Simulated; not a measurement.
# States layer by layer in three layers of CaO(111)

The density of states of three layers of CaO(111), projected onto the atoms of each layer (PBEsol, 12 × 12 k-points in the plane). Symbols along the top name the layers, the dashed line is the Fermi level. The brightest or darkest 1 % of values share one colour.

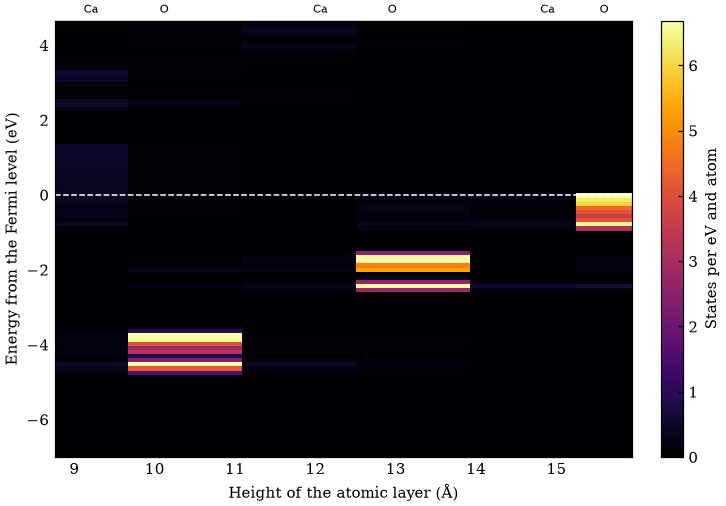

Within 1 eV of the Fermi level the O layer at 15.6 Å has the most states, 2.67 per eV and atom, and the Ca layer at 12.1 Å the fewest, 0.01. Only some of the empty bands were computed, so the map stops below the last of them and may lack states near its top.

Run time: 7.2 s on 4 threads of Arm Neoverse V1, shared host (SCF and DOS, PBEsol, CaO, 6 atoms, k-mesh 12×12×1, cutoff 420 eV).
